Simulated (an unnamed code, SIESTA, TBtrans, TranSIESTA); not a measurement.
# Green-function transport: 1 layer of Ag in Li(110), on the host's in-plane sites

Aim: how much does the transmission of 1 layer of Ag in Li(110), on the host's in-plane sites hang on the level of theory, and what does each level cost? The current runs along the third cell vector; the first and last atoms are layers of the leads.

Main program and level: SIESTA 5.4.2, TranSIESTA 5.4.2, TBtrans 5.4.2 and the unnamed code; PBE, numerical atomic orbitals (DZP), PseudoDojo norm-conserving files converted to PSML; other levels are named step by step, in the first sound run; inputs show where later runs differ.

## 1. The starting structure

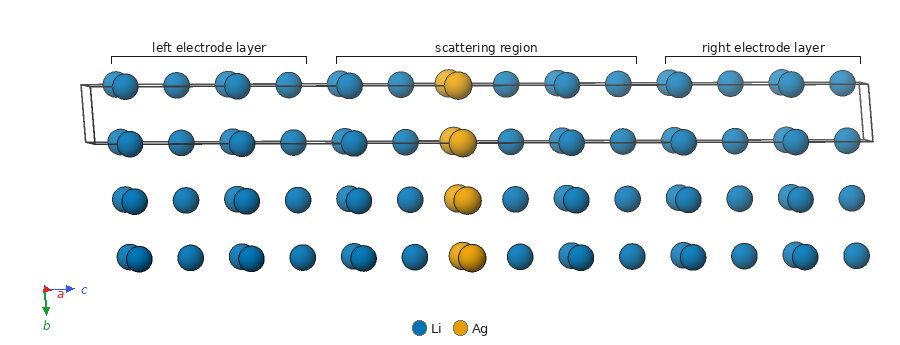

The starting structure, seen from the side, with the c axis across the page (lithium blue, silver orange). 1×3×1 cells are drawn. Some periodic images of atoms are drawn too.

The cell holds 14 atoms: 13 Li and 1 Ag. Its edges and angles: a = 3.440 Å, b = 2.979 Å, c = 33.757 Å, α = 90.0°, β = 90.0°, γ = 54.7°. Regions: left electrode layer, 4 atoms (4 Li); scattering region, 6 atoms (5 Li and 1 Ag); right electrode layer, 4 atoms (4 Li). The structure's axis is c.

Structure file:

```xyz
14
Lattice="3.4400 0.0000 0.0000 1.7200 2.4324 0.0000 0.0000 0.0000 33.7572" Properties=species:S:1:pos:R:3 pbc="T T T"
Li    0.0000    0.0000    1.2162
Li    1.7200    0.0000    3.6487
Li    0.0000    0.0000    6.0811
Li    1.7200    0.0000    8.5136
Li    0.0000    0.0000   10.9460
Li    1.7200    0.0000   13.3785
Ag    0.0000    0.0000   15.6624
Li    1.7200    0.0000   17.9463
Li    0.0000    0.0000   20.3788
Li    1.7200    0.0000   22.8112
Li    0.0000    0.0000   25.2437
Li    1.7200    0.0000   27.6761
Li    0.0000    0.0000   30.1086
Li    1.7200    0.0000   32.5410
```

## 2. Bulk run of the lead

The half-infinite leads enter through self-energies, which come from the Hamiltonian of one bulk principal layer. This run also gives the lead's Fermi level, to which the junction is matched.

The input, ELEC.fdf:

```
SystemLabel ELEC
NumberOfAtoms 4
NumberOfSpecies 2
%block ChemicalSpeciesLabel
  1 3 Li
  2 47 Ag
%endblock ChemicalSpeciesLabel
LatticeConstant 1.0 Ang
%block LatticeVectors
  3.440000 0.000000 0.000000
  1.720000 2.432447 0.000000
  0.000000 0.000000 9.729789
%endblock LatticeVectors
AtomicCoordinatesFormat Ang
%block AtomicCoordinatesAndAtomicSpecies
  0.000000 0.000000 1.216224 1
  1.720000 0.000000 3.648671 1
  0.000000 0.000000 6.081118 1
  1.720000 0.000000 8.513566 1
%endblock AtomicCoordinatesAndAtomicSpecies
XC.Functional GGA
XC.Authors PBE
PAO.BasisSize DZP
PAO.EnergyShift 0.01 Ry
PAO.SplitNorm 0.15
Mesh.Cutoff 300 Ry
ElectronicTemperature 300 K
Spin non-polarized
MaxSCFIterations 200
SCF.MustConverge true
SCF.DM.Tolerance 0.0001
SCF.H.Tolerance 0.001 eV
SCF.Mixer.Method Pulay
SCF.Mixer.Weight 0.05
SCF.Mixer.History 10
WriteMullikenPop 1
PAO.Polarization.NonPerturbative true
%block kgrid.MonkhorstPack
  8 0 0 0.0
  0 10 0 0.0
  0 0 10 0.0
%endblock kgrid.MonkhorstPack
Diag.ParallelOverK true
TS.HS.Save true
TS.DE.Save true
```

The run is started by

```console
$ OMP_NUM_THREADS=1 mpirun -n 4 siesta ELEC.fdf > dzp.lead.out
```

Log:

```text
[set-up: chosen lines alone; mixer, timer, moment and ruler lines and repeats of a warning are left out throughout]
                           *  WELCOME TO SIESTA  *
reinit: Reading from file ELEC.fdf
reinit: System Label: ELEC
Semicore shell(s) with  2 electrons included in the valence for Li
Semicore shell(s) with  8 electrons included in the valence for Ag
%block PAO.Basis                 # Define Basis set
# WARNING: This information might be incomplete!
Li                    3                    # Species label, number of l-shells
 n=1   0   1                         # n, l, Nzeta
   2.447
   1.000
 n=2   0   2                         # n, l, Nzeta
   8.986      6.783
   1.000      1.000
 n=2   1   1                         # n, l, Nzeta
   8.986
   1.000
Ag                    5                    # Species label, number of l-shells
 n=4   0   1                         # n, l, Nzeta
   2.481
   1.000
 n=5   0   2                         # n, l, Nzeta
   6.899      5.057
   1.000      1.000
 n=4   1   1                         # n, l, Nzeta
   2.799
   1.000
 n=5   1   1                         # n, l, Nzeta
   6.899
   1.000
 n=4   2   2                         # n, l, Nzeta
   4.369      2.859
   1.000      1.000
%endblock PAO.Basis
siesta: System type = bulk
initatomlists: Number of atoms, orbitals, and projectors:      4    24    32
redata: Spin configuration                          = none
redata: Mesh Cutoff                                 =   300.0000 Ry
redata: Max. number of SCF Iter                     =      200
Total number of electrons:    12.000000
siesta: k-grid: Number of k-points = 449
Attempting to read DM from file... Failed...
InitMesh: MESH = 30 x 30 x 108 = 97200
InitMesh: Mesh cutoff (required, used) =   300.000   315.296 Ry
[...]
iscf     Eharris(eV)        E_KS(eV)     FreeEng(eV)     dDmax    Ef(eV) dHmax(eV)
   scf:    1     -775.497013     -783.423222     -783.427699  0.743180 -6.049094  0.388441
   scf:    2     -783.423379     -783.423301     -783.427775  0.000385 -6.049875  0.367870
   scf:    3     -783.424665     -783.424002     -783.428441  0.006982 -6.063869  0.000390
   scf:    4     -783.424002     -783.424002     -783.428442  0.000119 -6.064103  0.001371
   scf:    5     -783.424002     -783.424002     -783.428441  0.000084 -6.064112  0.002562
mix: Pulay -- inversion failed, > SVD [rank/size] 3 / 4
   scf:    6     -783.424002     -783.424002     -783.428442  0.000049 -6.064156  0.000001
SCF Convergence by DM+H criterion
max |DM_out - DM_in|         :     0.0000489292
max |H_out - H_in|      (eV) :     0.0000010635
SCF cycle converged after 6 iterations
[...]
siesta: E_KS(eV) =             -783.4240
[...]
Max    0.000001    constrained
[...]
siesta: Final energy (eV):
siesta:  Band Struct. =    -450.786746
siesta:       Kinetic =     568.481987
siesta:       Hartree =     195.380530
siesta:         Edftu =       0.000000
siesta:       Eso     =       0.000000
siesta:    Ext. field =       0.000000
siesta:         Exch. =    -171.630004
siesta:         Corr. =     -10.054897
siesta:     Bulk bias =       0.000000
siesta:   Exch.-corr. =    -181.684901
siesta:  Ion-electron =   -1176.447536
siesta:       Ion-ion =    -189.154082
siesta:       Ekinion =       0.000000
siesta: D3 dispersion =       0.000000
siesta:         Total =    -783.424002
siesta:         Fermi =      -6.064156
[...]
WARNING: BASIS_ENTHALPY and BASIS_HARRIS_ENTHALPY files are deprecated. They will be removed in future releases.
[...]
Mulliken Atomic Populations:
Atom #   charge [q] valence [e]  Species
     1     0.000000    3.000000  Li
     2    -0.000000    3.000000  Li
     3    -0.000000    3.000000  Li
     4     0.000000    3.000000  Li
--------------------
 Total     0.000000
[...]
Job completed
Job completed
```

Elapsed: 4.6 s, on 4 MPI ranks of Arm Neoverse V1, shared host; peak memory 0.71 GiB.

This step gave:

- free energy: -783.4284 eV
- Fermi energy: -6.064 eV
- orbitals: 24
- largest coupling past the next principal layer: 0 eV

SIESTA lists orbital radii in bohr. The longest on the lead's atoms, 8.99 bohr, is 4.76 Å, so two such orbitals overlap up to 9.51 Å; the nearest atoms of layers two apart are 12.28 Å apart. The projectors of the pseudopotentials let the Hamiltonian reach a little farther than the overlap.

A principal layer may touch only the next one. The stored Hamiltonian has no element past the next layer.

## 3. The junction at zero bias, case PBE, DZP

This step: PBE, numerical atomic orbitals (DZP), PseudoDojo norm-conserving files converted to PSML; open system by non-equilibrium Green functions (TranSIESTA 5.4.2).

The scattering region is made self-consistent with the leads attached; the density comes from a contour in the complex plane, and the charge is free to flow in or out.

The input, DEV.fdf:

```
SystemLabel DEV
NumberOfAtoms 14
NumberOfSpecies 2
%block ChemicalSpeciesLabel
  1 3 Li
  2 47 Ag
%endblock ChemicalSpeciesLabel
LatticeConstant 1.0 Ang
%block LatticeVectors
  3.440000 0.000000 0.000000
  1.720000 2.432447 0.000000
  0.000000 0.000000 33.757231
%endblock LatticeVectors
AtomicCoordinatesFormat Ang
%block AtomicCoordinatesAndAtomicSpecies
  0.000000 0.000000 1.216224 1
  1.720000 0.000000 3.648671 1
  0.000000 0.000000 6.081118 1
  1.720000 0.000000 8.513566 1
  0.000000 0.000000 10.946013 1
  1.720000 0.000000 13.378460 1
  0.000000 0.000000 15.662392 2
  1.720000 0.000000 17.946323 1
  0.000000 0.000000 20.378771 1
  1.720000 0.000000 22.811218 1
  0.000000 0.000000 25.243665 1
  1.720000 0.000000 27.676113 1
  0.000000 0.000000 30.108560 1
  1.720000 0.000000 32.541007 1
%endblock AtomicCoordinatesAndAtomicSpecies
XC.Functional GGA
XC.Authors PBE
PAO.BasisSize DZP
PAO.EnergyShift 0.01 Ry
PAO.SplitNorm 0.15
Mesh.Cutoff 300 Ry
ElectronicTemperature 300 K
Spin non-polarized
MaxSCFIterations 200
SCF.MustConverge true
SCF.DM.Tolerance 0.002
SCF.H.Tolerance 0.03 eV
TS.SCF.DM.Tolerance 0.0001
TS.SCF.H.Tolerance 2.205e-04 Ry
SCF.Mixer.Method Pulay
SCF.Mixer.Weight 0.05
SCF.Mixer.History 10
WriteMullikenPop 1
PAO.Polarization.NonPerturbative true
%block kgrid.MonkhorstPack
  8 0 0 0.0
  0 10 0 0.0
  0 0 2 0.0
%endblock kgrid.MonkhorstPack
%block TS.Elecs
  Left
  Right
%endblock TS.Elecs
%block TS.Elec.Left
  HS ELEC.TSHS
  DM-init bulk
  chemical-potential Left
  semi-inf-direction -A3
  electrode-position 1
  bulk true
  Eta 0.0001 eV
  Out-of-core true
  tbt.Out-of-core false
%endblock TS.Elec.Left
%block TS.Elec.Right
  HS ELEC.TSHS
  DM-init bulk
  chemical-potential Right
  semi-inf-direction +A3
  electrode-position end -1
  bulk true
  Eta 0.0001 eV
  Out-of-core true
  tbt.Out-of-core false
%endblock TS.Elec.Right
%block TS.ChemPots
  Left
  Right
%endblock TS.ChemPots
%block TS.ChemPot.Left
  mu V/2
  contour.eq
    begin
      C-Left
      T-Left
    end
%endblock TS.ChemPot.Left
%block TS.Contour.C-Left
  part circle
  from -110.0 eV + V/2 to -10 kT + V/2
  points 40
  method g-legendre
%endblock TS.Contour.C-Left
%block TS.Contour.T-Left
  part tail
  from prev to inf
  points 10
  method g-fermi
%endblock TS.Contour.T-Left
%block TS.ChemPot.Right
  mu -V/2
  contour.eq
    begin
      C-Right
      T-Right
    end
%endblock TS.ChemPot.Right
%block TS.Contour.C-Right
  part circle
  from -110.0 eV - V/2 to -10 kT - V/2
  points 40
  method g-legendre
%endblock TS.Contour.C-Right
%block TS.Contour.T-Right
  part tail
  from prev to inf
  points 10
  method g-fermi
%endblock TS.Contour.T-Right
TS.Elecs.Neglect.Principal true
TS.Contours.Eq.Pole 2.5 eV
%block TS.Contours.nEq
  neq
%endblock TS.Contours.nEq
%block TS.Contour.nEq.neq
  part line
  from -|V|/2 - 5 kT to |V|/2 + 5 kT
  delta 0.02 eV
  method mid-rule
%endblock TS.Contour.nEq.neq
Diag.ParallelOverK true
SaveElectrostaticPotential true
DM.UseSaveDM true
SolutionMethod transiesta
TS.Voltage 0 eV
TS.SCF.dQ.Converge false
TS.Contours.nEq.Eta 0.005 eV
```

The run is started by

```console
$ OMP_NUM_THREADS=1 mpirun -n 4 siesta DEV.fdf > dzp.scf0.out
```

Log:

```text
[set-up: chosen lines alone; mixer, timer, moment and ruler lines and repeats of a warning are left out throughout]
                           *  WELCOME TO SIESTA  *
reinit: Reading from file DEV.fdf
reinit: System Label: DEV
Semicore shell(s) with  2 electrons included in the valence for Li
Semicore shell(s) with  8 electrons included in the valence for Ag
# WARNING: This information might be incomplete!
siesta: System type = bulk
initatomlists: Number of atoms, orbitals, and projectors:     14    97   122
redata: Spin configuration                          = none
redata: Mesh Cutoff                                 =   300.0000 Ry
redata: Max. number of SCF Iter                     =      200
Total number of electrons:    58.000000
siesta: k-grid: Number of k-points = 93
Electrode: Left has very few k-points in the semi-infinite direction, at least 20 is recommended.
ts: Voltage                                         =    0.0000 Volts
ts: Electronic temperature                          =  300.000000 K
ts: Solution method                                 =    BTD
ts:           >> Electrodes <<
ts: >> Left
ts:   Semi-infinite direction for electrode         = negative wrt. E3
ts:   Chemical shift                                =    0.000000 eV
ts:   Electronic temperature                        =  300.000000 K
ts:   Bulk H, S in electrode region                 =    T
ts: >> Right
ts:   Semi-infinite direction for electrode         = positive wrt. E3
ts:   Chemical shift                                =    0.000000 eV
ts:   Electronic temperature                        =  300.000000 K
ts:   Bulk H, S in electrode region                 =    T
ts:            >> Residual contour <<
ts:    Number of poles                              =   16
ts:          >> Equilibrium contour <<
 Left principal cell is perfect!
 Right principal cell is perfect!
Attempting to read DM, EDM from TSDE file... Failed...
Attempting to read DM from file... Failed...
transiesta: Initialization run using siesta
InitMesh: MESH = 30 x 30 x 360 = 324000
InitMesh: Mesh cutoff (required, used) =   300.000   314.321 Ry
[...]
iscf     Eharris(eV)        E_KS(eV)     FreeEng(eV)     dDmax    Ef(eV) dHmax(eV)
   scf:    1     -392.649128    -4653.334792    -4653.356860  1.640465 -4.872833783.650917
   scf:    2     8267.859608    -3329.994314    -3329.997289 10.585882-26.386049**********
   scf:    3    -5531.712624    -4528.323220    -4528.331227  5.711510-10.960372805.692446
   scf:    4    -3272.542870    -3924.298028    -3924.302502  2.956105-19.466167907.674272
   scf:    5    -3289.519062    -3620.390006    -3620.396019  2.025272 -8.813078938.959160
   scf:    6   207087.497687    56493.211771    56493.202791729.578565 40.193972**********
   scf:    7   -17887.024143    12903.413049    12903.405856690.909544 11.717607**********
   scf:    8    99198.583011    50910.412459    50910.353001493.743654 33.849295**********
   scf:    9    11298.112727    29763.620817    29763.617913382.526560 24.197455**********
   scf:   10     -724.986121    13079.704733    13079.701157107.304698 12.249369**********
   scf:   11   -12521.274671    -5111.107133    -5111.113776 41.991595  0.418520650.619409
   scf:   12    -2656.235868    -3968.377017    -3968.384969  1.654948  2.478703875.999111
[... 61 further cycles ...]
ts-scf:    4    -6884.765153    -6885.711699    -6885.711699  0.022698 -6.097469  1.717599
ts-q:         D        E1        C1        E2        C2         dQ
ts-q:    33.562    11.537     0.452    11.537     0.460  0.108E-01
ts-scf:    5    -6885.917804    -6885.822644    -6885.822644  0.006631 -6.097469  0.770307
ts-q:    33.553    11.537     0.448    11.537     0.460 -0.110E-02
ts-scf:    6    -6885.555353    -6885.692257    -6885.692257  0.004628 -6.097469  0.052834
ts-q:    33.555    11.537     0.449    11.537     0.460  0.556E-03
ts-scf:    7    -6885.700957    -6885.696435    -6885.696435  0.001784 -6.097469  0.137220
ts-q:    33.553    11.537     0.448    11.537     0.460 -0.159E-02
ts-scf:    8    -6885.620961    -6885.659152    -6885.659152  0.001176 -6.097469  0.073691
ts-q:    33.556    11.537     0.449    11.537     0.460  0.188E-02
ts-scf:    9    -6885.698401    -6885.678545    -6885.678545  0.002591 -6.097469  0.171090
ts-q:    33.552    11.537     0.446    11.537     0.461 -0.454E-02
ts-scf:   10    -6885.515270    -6885.598804    -6885.598804  0.004029 -6.097469  0.322992
ts-q:    33.552    11.537     0.446    11.537     0.460 -0.465E-02
ts-scf:   11    -6885.597567    -6885.598231    -6885.598231  0.000521 -6.097469  0.266582
ts-q:    33.554    11.537     0.447    11.537     0.460 -0.170E-02
ts-scf:   12    -6885.657978    -6885.627773    -6885.627773  0.001581 -6.097469  0.089954
ts-q:    33.555    11.537     0.447    11.537     0.460 -0.123E-02
ts-scf:   13    -6885.632802    -6885.630230    -6885.630230  0.000491 -6.097469  0.041571
ts-q:    33.555    11.537     0.447    11.537     0.460 -0.418E-03
ts-scf:   14    -6885.648924    -6885.639468    -6885.639468  0.000310 -6.097469  0.004593
ts-q:    33.555    11.537     0.447    11.537     0.460 -0.352E-03
ts-scf:   15    -6885.641263    -6885.640357    -6885.640357  0.000028 -6.097469  0.000890
SCF Convergence by DM+H criterion
max |DM_out - DM_in|         :     0.0000283576
max |H_out - H_in|      (eV) :     0.0008899044
     Q(TS) - Q(dev)          :    -0.0003515120
SCF cycle converged after 15 iterations
[...]
siesta: E_KS(eV) =            -6763.3593
[...]
Max    0.275048    constrained
[...]
Max    0.275048    constrained
[...]
transiesta: Charge distribution, target =     58.00000
Total charge                  [Q]  :     57.99965
Device                        [D]  :     33.55513
Left                          [E1] :    11.53687
Left                 / device [C1] :     0.44739
Right                         [E2] :    11.53687
Right                / device [C2] :     0.46027
Other                         [O]  :      0.46313
Excess charge                [dQ]  : -3.51512E-04
[...]
siesta: Final energy (eV):
siesta:  Band Struct. =   -2142.926058
siesta:       Kinetic =    3287.138530
siesta:       Hartree =    9025.173319
siesta:         Edftu =       0.000000
siesta:       Eso     =       0.000000
siesta:    Ext. field =       0.000000
siesta:         Exch. =   -1153.194036
siesta:         Corr. =     -66.770266
siesta:     Bulk bias =       0.000000
siesta:   Exch.-corr. =   -1219.964302
siesta:  Ion-electron =  -22194.696281
siesta:       Ion-ion =    4338.989441
siesta:       Ekinion =       0.000000
siesta: D3 dispersion =       0.000000
siesta:         Total =   -6763.359292
ts:         E-dN  =       0.000000
ts:     Band Stru =   -1242.505628
ts:       Kinetic =    2151.014774
ts:      Ion-elec =  -21180.853589
ts:         Total =   -6885.640357
siesta:         Fermi =      -6.097469
siesta: Atomic forces (eV/Ang):
siesta:      1   -0.000000   -0.000000    0.002341
siesta:      2    0.000000    0.000000    0.003897
siesta:      3   -0.000000   -0.000000   -0.010689
siesta:      4    0.000000    0.000000   -0.010961
siesta:      5    0.000000    0.000000    0.009522
siesta:      6   -0.000000   -0.000000    0.274734
siesta:      7    0.000000   -0.000000   -0.001506
siesta:      8   -0.000000   -0.000000   -0.275048
siesta:      9    0.000000    0.000000    0.001281
siesta:     10   -0.000000    0.000000    0.012538
siesta:     11   -0.000000   -0.000000   -0.011193
siesta:     12    0.000000    0.000000    0.006664
siesta:     13    0.000000   -0.000000   -0.001360
siesta:     14   -0.000000   -0.000000   -0.001525
siesta: ----------------------------------------
siesta:    Tot   -0.000000   -0.000000   -0.001305
[...]
WARNING: BASIS_ENTHALPY and BASIS_HARRIS_ENTHALPY files are deprecated. They will be removed in future releases.
[...]
Mulliken Atomic Populations:
Atom #   charge [q] valence [e]  Species
     1     0.000000    3.000000  Li
     2    -0.000044    3.000044  Li
     3     0.001089    2.998911  Li
     4     0.006830    2.993170  Li
     5     0.043397    2.956603  Li
     6    -0.146026    3.146026  Li
     7     0.190035   18.809965  Ag
     8    -0.145238    3.145238  Li
     9     0.044796    2.955204  Li
    10     0.004082    2.995918  Li
    11     0.001285    2.998715  Li
    12     0.000168    2.999832  Li
    13    -0.000022    3.000022  Li
    14     0.000000    3.000000  Li
--------------------
 Total     0.000352
[...]
Job completed
Job completed
```

Run time: 84 s. Hardware: 4 MPI ranks; peak memory 0.88 GiB.

This step gave:

| Item | Value |
| --- | --- |
| orbitals | 97 |
| excess charge of the open region | -3.52e-4 e |

The open region is not held to a fixed charge; it ends 3.5e-4 electron under neutrality, which is small.

(Part 1 of 3 ends here.)

[Logs are printed without paths, hosts, clocks, repeated set-up lines and the standing remarks that a program may print on its own settings, such as how far it seeks lower states.]

[Hosts, paths, dates, database ids (printed as entryN), source tags and the programs' standing remarks are cut or masked in the printed files.]

[The hand estimate by Mott's formula is printed only where it lies within 25 % of the full integral.]
